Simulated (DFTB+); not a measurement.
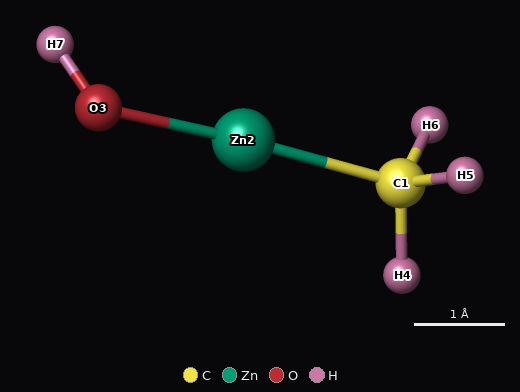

Figure 1. The structure as given in the input (ball-and-stick view, seen at a tilt; atoms are numbered from 1 in the order of the input). Sticks mark near contacts.

# CH₄OZn: geometry relaxation (part 1 of 4)

- system: CH₄OZn, SMILES [CH3][Zn][OH]
- method: DFTB2, R-SCC (DFTB+ 25.1)

The geometry comes from this level: PBE0-D4/def2-TZVP.

### Input file (dftb_in.hsd)
```
Geometry = GenFormat {
  <<< "start.gen"
}
Driver = GeometryOptimisation {
  Optimiser = Rational {}
  MaxSteps = 300
  Convergence {
    GradElem = 1e-05
  }
  AppendGeometries = Yes
}
Hamiltonian = DFTB {
  SCC = Yes
  SlaterKosterFiles = Type2FileNames {
    Prefix = "slakos/"
    Separator = ""
    Suffix = ".spl"
    LowerCaseTypeName = Yes
  }
  MaxAngularMomentum {
    C = "p"
    Zn = "d"
    O = "p"
    H = "s"
  }
  Charge = 0
  SCCTolerance = 1e-09
  Filling = Fermi {
    Temperature [Kelvin] = 300
  }
}
Analysis {
  PrintForces = Yes
}
Options {
  WriteResultsTag = Yes
}
InputVersion = 25.1
```

### File start.gen
```
7 C
C Zn O H
   1  1     -0.984000      0.656300     -0.330100
   2  2      0.573500     -0.400800      0.047300
   3  3      2.028700     -1.399800      0.276400
   4  4     -1.755800      0.047700     -0.805700
   5  4     -0.734800      1.481900     -0.999900
   6  4     -1.397000      1.075000      0.590000
   7  4      2.330400     -1.528500      1.176300
```

Machine: 1 thread of AMD EPYC (Zen 5), 24 GiB of memory available, shared host.

Run as:
```bash
dftb+ > dftb.out
```

### The program's output
```
|  DFTB+ development version (commit: a23bfb2)

Reading input file 'dftb_in.hsd'
Parser version: 14

--------------------------------------------------------------------------------
Reading SK-files:
./slakos/cc.spl
./slakos/czn.spl
./slakos/co.spl
./slakos/ch.spl
./slakos/znzn.spl
./slakos/zno.spl
./slakos/znh.spl
./slakos/oo.spl
./slakos/oh.spl
./slakos/hh.spl
Done.

Processed input in HSD format written to 'dftb_pin.hsd'

Starting initialization...
--------------------------------------------------------------------------------
OpenMP threads:              1
Chosen random seed:          1533437355
Current stacksize:           unlimited
Mode:                        Geometry optimisation relaxation
Self consistent charges:     Yes
SCC-tolerance:                 0.100000E-08
Max. scc iterations:                    100
Shell resolved Hubbard:      No
Spin polarisation:           No
Nr. of up electrons:            13.000000
Nr. of down electrons:          13.000000
Periodic boundaries:         No
Electronic solver:           Relatively robust
Mixer:                       Broyden mixer
Mixing parameter:                  0.200000
Nr. of chrg. vec. in memory:            100
Max. SCC-cycles:                        100
Max. nr. of geometry steps:             300
Electronic temperature:              0.950045E-03 H      0.258520E-01 eV
Initial charges:             Set automatically (system chrg:   0.000E+00)
Included shells:             C:  s, p
                            Zn:  s, p, d
                             O:  s, p
                             H:  s
Extra options:
                             Mulliken analysis
                             Force calculation
Force type                   original

--------------------------------------------------------------------------------

***  Geometry step: 0

 iSCC Total electronic   Diff electronic      SCC error
    1   -0.10940494E+02    0.00000000E+00    0.90886912E+00
    2   -0.10959344E+02   -0.10940494E+02    0.60431861E+00
    3   -0.10973271E+02   -0.18850331E-01    0.97975413E-01
    4   -0.10974855E+02   -0.13926875E-01    0.54965548E-01
    5   -0.10974414E+02   -0.15841764E-02    0.75745599E-01
    6   -0.10974996E+02    0.44125203E-03    0.17166456E-01
    7   -0.10975022E+02   -0.58199359E-03    0.54314595E-03
    8   -0.10975022E+02   -0.25756339E-04    0.43048174E-03
    9   -0.10975022E+02    0.19797053E-07    0.19537683E-05
   10   -0.10975022E+02   -0.28186429E-07    0.33391764E-05
   11   -0.10975022E+02    0.84199314E-12    0.25647369E-06
   12   -0.10975022E+02   -0.11457502E-11    0.77274187E-10

Total Energy:                      -10.8821319641 H         -296.1179 eV
Extrapolated to 0K:                -10.8821319641 H         -296.1179 eV
Total Mermin free energy:          -10.8821319641 H         -296.1179 eV
Force related energy:              -10.8821319641 H         -296.1179 eV

total energy  -1.0882132E+01 H       energy change -1.0882132E+01 H
gradient norm  3.8453285E-02 H/a0    max. gradient  2.3780330E-02 H/a0
step length    0.0000000E+00 a0      max. step      0.0000000E+00 a0

--------------------------------------------------------------------------------

***  Geometry step: 1

 iSCC Total electronic   Diff electronic      SCC error
    1   -0.10974180E+02    0.00000000E+00    0.17958061E-01
    2   -0.10974199E+02    0.84129039E-03    0.97542223E-02
    3   -0.10974205E+02   -0.18520178E-04    0.80720237E-03
    4   -0.10974206E+02   -0.65571698E-05    0.17150111E-03
    5   -0.10974206E+02   -0.10668293E-06    0.12942637E-03
    6   -0.10974206E+02   -0.33075960E-08    0.13984214E-05
    7   -0.10974206E+02   -0.10522996E-08    0.90113680E-06
    8   -0.10974206E+02   -0.11191048E-12    0.41398341E-07
    9   -0.10974206E+02   -0.78159701E-13    0.85313978E-10

Total Energy:                      -10.8830930259 H         -296.1440 eV
Extrapolated to 0K:                -10.8830930259 H         -296.1440 eV
Total Mermin free energy:          -10.8830930259 H         -296.1440 eV
Force related energy:              -10.8830930259 H         -296.1440 eV

total energy  -1.0883093E+01 H       energy change -9.6106181E-04 H
gradient norm  1.8455469E-02 H/a0    max. gradient  9.8608948E-03 H/a0
step length    3.8396594E-02 a0      max. step      2.3745271E-02 a0

--------------------------------------------------------------------------------

***  Geometry step: 2

 iSCC Total electronic   Diff electronic      SCC error
    1   -0.10975724E+02    0.00000000E+00    0.88102075E-02
    2   -0.10975729E+02   -0.15187454E-02    0.54767486E-02
    3   -0.10975730E+02   -0.42553441E-05    0.82078064E-03
    4   -0.10975730E+02   -0.16048699E-05    0.10128027E-03
    5   -0.10975730E+02   -0.46718808E-07    0.47769839E-04
    6   -0.10975730E+02   -0.23820768E-09    0.17294861E-05
    7   -0.10975730E+02   -0.93070440E-10    0.14345005E-06
    8   -0.10975730E+02   -0.36060044E-12    0.14809071E-07
    9   -0.10975730E+02    0.17763568E-14    0.78177465E-11

Total Energy:                      -10.8835377075 H         -296.1561 eV
Extrapolated to 0K:                -10.8835377075 H         -296.1561 eV
Total Mermin free energy:          -10.8835377075 H         -296.1561 eV
Force related energy:              -10.8835377075 H         -296.1561 eV

total energy  -1.0883538E+01 H       energy change -4.4468153E-04 H
gradient norm  1.3776093E-02 H/a0    max. gradient  7.7676915E-03 H/a0
step length    3.4320373E-02 a0      max. step      2.0858158E-02 a0

--------------------------------------------------------------------------------

***  Geometry step: 3

 iSCC Total electronic   Diff electronic      SCC error
    1   -0.10975626E+02    0.00000000E+00    0.61326005E-02
    2   -0.10975628E+02    0.10379735E-03    0.38756751E-02
    3   -0.10975628E+02   -0.13101551E-05    0.63306376E-03
    4   -0.10975628E+02   -0.55006957E-06    0.80080713E-04
    5   -0.10975628E+02   -0.24646994E-07    0.27435892E-04
    6   -0.10975628E+02   -0.15898394E-09    0.11001475E-05
    7   -0.10975628E+02   -0.56449068E-10    0.26809708E-07
    8   -0.10975628E+02   -0.27533531E-12    0.15360312E-07
    9   -0.10975628E+02    0.00000000E+00    0.58264504E-12

Total Energy:                      -10.8839070346 H         -296.1662 eV
Extrapolated to 0K:                -10.8839070346 H         -296.1662 eV
Total Mermin free energy:          -10.8839070346 H         -296.1662 eV
Force related energy:              -10.8839070346 H         -296.1662 eV

total energy  -1.0883907E+01 H       energy change -3.6932716E-04 H
gradient norm  1.4547673E-02 H/a0    max. gradient  7.9880270E-03 H/a0
step length    4.3896399E-02 a0      max. step      2.0591702E-02 a0

--------------------------------------------------------------------------------

***  Geometry step: 4

 iSCC Total electronic   Diff electronic      SCC error
    1   -0.10973164E+02    0.00000000E+00    0.40724393E-02
    2   -0.10973164E+02    0.24646050E-02    0.27389891E-02
    3   -0.10973164E+02   -0.17071729E-06    0.85656667E-04
    4   -0.10973164E+02   -0.12634381E-06    0.50913766E-04
    5   -0.10973164E+02   -0.14280062E-08    0.52792311E-05
    6   -0.10973164E+02   -0.12211032E-09    0.18331502E-05
    7   -0.10973164E+02   -0.10569323E-11    0.35864051E-07
    8   -0.10973164E+02   -0.11013412E-12    0.38163073E-09

Total Energy:                      -10.8843083168 H         -296.1771 eV
Extrapolated to 0K:                -10.8843083168 H         -296.1771 eV
Total Mermin free energy:          -10.8843083168 H         -296.1771 eV
Force related energy:              -10.8843083168 H         -296.1771 eV

total energy  -1.0884308E+01 H       energy change -4.0128216E-04 H
gradient norm  1.4462416E-02 H/a0    max. gradient  6.8229001E-03 H/a0
step length    6.2476439E-02 a0      max. step      2.7690726E-02 a0

--------------------------------------------------------------------------------

***  Geometry step: 5

 iSCC Total electronic   Diff electronic      SCC error
    1   -0.10968984E+02    0.00000000E+00    0.47600894E-02
    2   -0.10968985E+02    0.41803528E-02    0.28671632E-02
    3   -0.10968986E+02   -0.14613444E-05    0.44371182E-03
    4   -0.10968986E+02   -0.49120859E-06    0.38117580E-04
    5   -0.10968986E+02   -0.11856818E-07    0.16322223E-04
    6   -0.10968986E+02   -0.21081803E-10    0.66565702E-06
    7   -0.10968986E+02   -0.11988632E-10    0.33310082E-07
    8   -0.10968986E+02   -0.31974423E-13    0.13111821E-07
    9   -0.10968986E+02    0.35527137E-14    0.14082069E-11

Total Energy:                      -10.8846368749 H         -296.1860 eV
Extrapolated to 0K:                -10.8846368749 H         -296.1860 eV
Total Mermin free energy:          -10.8846368749 H         -296.1860 eV
Force related energy:              -10.8846368749 H         -296.1860 eV

total energy  -1.0884637E+01 H       energy change -3.2855813E-04 H
gradient norm  1.1103792E-02 H/a0    max. gradient  5.7270947E-03 H/a0
step length    6.7981587E-02 a0      max. step      3.2606721E-02 a0

--------------------------------------------------------------------------------

***  Geometry step: 6

 iSCC Total electronic   Diff electronic      SCC error
    1   -0.10966288E+02    0.00000000E+00    0.48748111E-02
    2   -0.10966290E+02    0.26974281E-02    0.24421999E-02
    3   -0.10966291E+02   -0.20996225E-05    0.43617719E-03
    4   -0.10966291E+02   -0.70841973E-06    0.72842839E-04
    5   -0.10966291E+02   -0.79055837E-08    0.17968456E-04
    6   -0.10966291E+02   -0.12672530E-09    0.17270566E-05
    7   -0.10966291E+02   -0.13102408E-10    0.38668437E-07
    8   -0.10966291E+02   -0.39257486E-12    0.15234260E-07
    9   -0.10966291E+02    0.00000000E+00    0.91560093E-12

Total Energy:                      -10.8847840220 H         -296.1900 eV
Extrapolated to 0K:                -10.8847840220 H         -296.1900 eV
Total Mermin free energy:          -10.8847840220 H         -296.1900 eV
Force related energy:              -10.8847840220 H         -296.1900 eV

total energy  -1.0884784E+01 H       energy change -1.4714706E-04 H
gradient norm  7.2914220E-03 H/a0    max. gradient  3.2270693E-03 H/a0
step length    4.2033438E-02 a0      max. step      1.9810952E-02 a0

--------------------------------------------------------------------------------

***  Geometry step: 7

 iSCC Total electronic   Diff electronic      SCC error
    1   -0.10966078E+02    0.00000000E+00    0.27323646E-02
    2   -0.10966078E+02    0.21283718E-03    0.16957495E-02
    3   -0.10966079E+02   -0.32795762E-06    0.30595883E-03
    4   -0.10966079E+02   -0.12780835E-06    0.28511824E-04
    5   -0.10966079E+02   -0.50681219E-08    0.53503427E-05
    6   -0.10966079E+02   -0.33930192E-10    0.33899388E-06
    7   -0.10966079E+02   -0.82067686E-12    0.44813990E-08
    8   -0.10966079E+02   -0.24868996E-13    0.29387307E-08
    9   -0.10966079E+02   -0.53290705E-14    0.14332979E-12

Total Energy:                      -10.8848554356 H         -296.1920 eV
Extrapolated to 0K:                -10.8848554356 H         -296.1920 eV
Total Mermin free energy:          -10.8848554356 H         -296.1920 eV
Force related energy:              -10.8848554356 H         -296.1920 eV

total energy  -1.0884855E+01 H       energy change -7.1413667E-05 H
gradient norm  6.0704534E-03 H/a0    max. gradient  2.5774684E-03 H/a0
step length    1.5567820E-02 a0      max. step      7.9334633E-03 a0

--------------------------------------------------------------------------------

***  Geometry step: 8

 iSCC Total electronic   Diff electronic      SCC error
    1   -0.10966983E+02    0.00000000E+00    0.38570150E-02
    2   -0.10966983E+02   -0.90449330E-03    0.24323738E-02
    3   -0.10966984E+02   -0.36159308E-06    0.33608577E-03
    4   -0.10966984E+02   -0.18791911E-06    0.11985837E-04
    5   -0.10966984E+02   -0.80227807E-08    0.70061630E-05
    6   -0.10966984E+02   -0.94892982E-11    0.16663635E-06
    7   -0.10966984E+02   -0.27053915E-11    0.56179127E-08
    8   -0.10966984E+02    0.00000000E+00    0.35575175E-08
    9   -0.10966984E+02    0.17763568E-14    0.33384406E-12

Total Energy:                      -10.8849415052 H         -296.1943 eV
Extrapolated to 0K:                -10.8849415052 H         -296.1943 eV
Total Mermin free energy:          -10.8849415052 H         -296.1943 eV
Force related energy:              -10.8849415052 H         -296.1943 eV

total energy  -1.0884942E+01 H       energy change -8.6069535E-05 H
gradient norm  6.0057562E-03 H/a0    max. gradient  2.9284401E-03 H/a0
step length    2.7752200E-02 a0      max. step      1.4718301E-02 a0

--------------------------------------------------------------------------------

***  Geometry step: 9

 iSCC Total electronic   Diff electronic      SCC error
    1   -0.10968076E+02    0.00000000E+00    0.17965255E-02
    2   -0.10968076E+02   -0.10925955E-02    0.10899189E-02
    3   -0.10968076E+02   -0.10294539E-06    0.24771195E-03
    4   -0.10968076E+02   -0.51467996E-07    0.47221616E-04
    5   -0.10968076E+02   -0.26277203E-08    0.13008835E-05
    6   -0.10968076E+02   -0.98145492E-10    0.90648673E-06
    7   -0.10968076E+02   -0.13500312E-12    0.12496519E-07
    8   -0.10968076E+02   -0.71054274E-13    0.16433610E-09

Total Energy:                      -10.8849892720 H         -296.1956 eV
Extrapolated to 0K:                -10.8849892720 H         -296.1956 eV
Total Mermin free energy:          -10.8849892720 H         -296.1956 eV
Force related energy:              -10.8849892720 H         -296.1956 eV

total energy  -1.0884989E+01 H       energy change -4.7766835E-05 H
gradient norm  5.5031596E-03 H/a0    max. gradient  2.3497412E-03 H/a0
step length    1.9227774E-02 a0      max. step      1.0955207E-02 a0

--------------------------------------------------------------------------------

***  Geometry step: 10

 iSCC Total electronic   Diff electronic      SCC error
    1   -0.10969547E+02    0.00000000E+00    0.20359267E-02
    2   -0.10969548E+02   -0.14706771E-02    0.10316872E-02
    3   -0.10969548E+02   -0.63964198E-06    0.49920091E-03
    4   -0.10969548E+02   -0.22414480E-06    0.70413512E-04
    5   -0.10969548E+02   -0.89652676E-08    0.40371313E-05
    6   -0.10969548E+02   -0.26543212E-09    0.11690289E-05
    7   -0.10969548E+02   -0.20978774E-11    0.14977131E-07
    8   -0.10969548E+02   -0.69277917E-13    0.64751529E-08
    9   -0.10969548E+02    0.00000000E+00    0.24547031E-12

Total Energy:                      -10.8850436083 H         -296.1971 eV
Extrapolated to 0K:                -10.8850436083 H         -296.1971 eV
Total Mermin free energy:          -10.8850436083 H         -296.1971 eV
Force related energy:              -10.8850436083 H         -296.1971 eV

total energy  -1.0885044E+01 H       energy change -5.4336262E-05 H
gradient norm  4.1632098E-03 H/a0    max. gradient  1.5130416E-03 H/a0
step length    2.7770625E-02 a0      max. step      1.6405027E-02 a0

--------------------------------------------------------------------------------

***  Geometry step: 11

 iSCC Total electronic   Diff electronic      SCC error
    1   -0.10970007E+02    0.00000000E+00    0.12240574E-02
    2   -0.10970008E+02   -0.45951671E-03    0.55643528E-03
    3   -0.10970008E+02   -0.27634940E-06    0.34647033E-03
    4   -0.10970008E+02   -0.94448774E-07    0.47242841E-05
    5   -0.10970008E+02   -0.37186965E-08    0.17179998E-05
    6   -0.10970008E+02   -0.12256862E-11    0.23872905E-06
    7   -0.10970008E+02   -0.76028073E-12    0.50960411E-08
    8   -0.10970008E+02   -0.35527137E-14    0.47308273E-08
    9   -0.10970008E+02   -0.17763568E-14    0.59952043E-13

Total Energy:                      -10.8850691420 H         -296.1978 eV
Extrapolated to 0K:                -10.8850691420 H         -296.1978 eV
Total Mermin free energy:          -10.8850691420 H         -296.1978 eV
Force related energy:              -10.8850691420 H         -296.1978 eV

total energy  -1.0885069E+01 H       energy change -2.5533771E-05 H
gradient norm  3.6532291E-03 H/a0    max. gradient  1.4397523E-03 H/a0
step length    1.6033922E-02 a0      max. step      9.6797648E-03 a0

--------------------------------------------------------------------------------

***  Geometry step: 12
```

The DFTB+ run behind this (7 atoms in its input) needed 0.28 s of wall time on one thread of AMD EPYC 9B45 (Zen 5). The machine was shared with other jobs.
